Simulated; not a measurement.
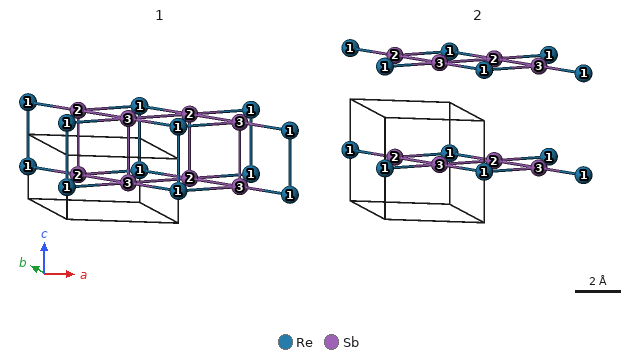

Two geometries of a crystal of ReSb2 (a generated structure, set up in P6/mmm) (coarse preliminary run), drawn at one scale. One is the start of a relaxation, the other its converged end. Style: ball-and-stick. Shown: the cell of the calculation, repeated 2 × 1 × 2 with one cell outlined, slightly off an axis.

All numbers below come from DFT PBE, scalar-relativistic, plane waves, PAW. Settings: plane-wave cutoff 420 eV; k-point mesh 6 × 6 × 4; occupations gaussian; smearing width 0.1 eV; no spin polarisation; cell and atoms relaxed; force threshold 0.04 eV/Å; at most 70 steps.

Which geometry has the lower energy?

Answer. Structure 1 is the relaxed one. No atom moves by more than 0.005 Å relative to the cell. Cell: a = b 4.518 → 5.073 Å (+12.3 %), c 4.654 → 2.937 Å (−36.9 %). Volume −20.4 %. Among the contacts that change: Sb2–Sb2 4.654 → 2.937 Å, Re1–Re1 4.654 → 2.937 Å, Re1–Sb2 2.609 → 2.929 Å, Sb2–Sb3 2.609 → 2.929 Å. The space group stays P6/mmm (No. 191). The energy falls by 1135 meV per atom in 12 accepted moves (15 points after the start). All forces vanish by symmetry, so only the cell relaxes. The pressure goes from 25.95 to 0.02 GPa. The line search rejected the trial step at point 9 of the run, counted from 0. At 2 points the geometry stayed and the basis and grid were re-selected for the new cell (energy shift of 2.6 meV per atom at most each time). The run took 22 s on 1 thread of Intel(R) Xeon(R) 6975P-C (Granite Rapids), on a shared host, peak memory 0.43 GiB.
